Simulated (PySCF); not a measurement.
**HF2 (charge −1): NMR shielding calculation**

The run: NMR shielding calculation of HF2, charge −1. Method and program: GIAO wB97X-D/pcSseg-2 NMR shielding, non-relativistic, gas phase (PySCF 2.14.0).

The geometry comes from this level: PBE0-D3(BJ)/def2-SVP. Figures and captions count atoms from 1; the log counts them from 0 in places.

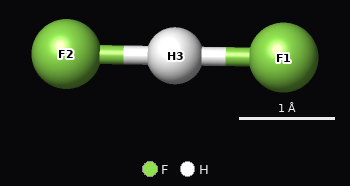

Fig. 1: The structure as given in the input (ball-and-stick view, seen at a tilt; atoms are numbered from 1 in the order of the input). Bond lengths as drawn: F–H 1.14 Å.

### Input file
```
{"job": {"kind": "nmr", "xc": "wB97X-D", "basis": "pcSseg-2", "pop": false}, "charge": -1, "multiplicity": 1}
F      0.000000    -0.000000    -1.143800
F     -0.000000     0.000000     1.143653
H      0.000000     0.000000     0.000146
```

The first line tells a small driver script what to run in PySCF; the rest is the geometry in Å.

Hardware: 2 threads of Arm Neoverse V1, 24 GiB of memory available, shared host.

### Log
```
coarse grid: 2792 points
cycle   1  E = -200.2702273205  dE = -2.786e-01  |g| = 8.801e-01  |ddm| = 7.434e-01
cycle   2  E = -200.2534150241  dE =  1.681e-02  |g| = 1.055e+00  |ddm| = 7.233e-01
cycle   3  E = -200.3939483248  dE = -1.405e-01  |g| = 4.232e-02  |ddm| = 3.264e-01
cycle   4  E = -200.3941562027  dE = -2.079e-04  |g| = 1.307e-02  |ddm| = 2.121e-02
cycle   5  E = -200.3941779212  dE = -2.172e-05  |g| = 1.067e-03  |ddm| = 6.227e-03
cycle   6  E = -200.3941781127  dE = -1.915e-07  |g| = 2.001e-04  |ddm| = 9.359e-04
final grid: 28584 points
cycle   7  E = -200.3957977900  dE = -6.580e-05  |g| = 1.142e-02  |ddm| = 1.559e-02
cycle   8  E = -200.3957950750  dE =  2.715e-06  |g| = 1.296e-02  |ddm| = 7.865e-03
cycle   9  E = -200.3958155044  dE = -2.043e-05  |g| = 3.533e-04  |ddm| = 3.852e-03
cycle  10  E = -200.3958155224  dE = -1.805e-08  |g| = 9.422e-05  |ddm| = 2.181e-04
cycle  11  E = -200.3958155237  dE = -1.310e-09  |g| = 2.758e-05  |ddm| = 5.294e-05
cycle  12  E = -200.3958155238  dE = -9.771e-11  |g| = 1.231e-05  |ddm| = 1.545e-05
```

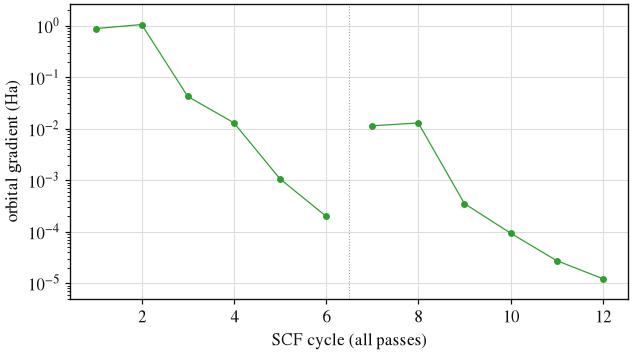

Fig. 2: Convergence of the self-consistent field: orbital gradient against the SCF cycle. The dotted line marks the change from a coarse to the final integration grid. The first 6 cycles use a coarse grid, the final grid takes over at cycle 7, and the field converges after 12 cycles in all.

```
converged SCF energy = -200.3958155238

GIAO shielding tensors (ppm)
atom      isotropic    diamagn.    paramagn.     s11        s22        s33       span
  0 F      399.734     476.730     -76.996    357.319    357.319    484.563    127.244
  1 F      399.705     476.724     -77.019    357.275    357.275    484.564    127.289
  2 H       13.319      17.174      -3.855     -5.026     -5.026     50.009     55.036
```

### Results in brief

| quantity | value |
| --- | --- |
| outcome | converged |
| total energy | −200.395816 hartree |
| HOMO | −4.59 eV |
| LUMO | 9.91 eV |
| isotropic shielding, F | 399.7 ppm |
| isotropic shielding, H | 13.3 ppm |
| wall time | 1.2 s (CPU time 1.5 s) |
| peak memory | 0.31 GiB |
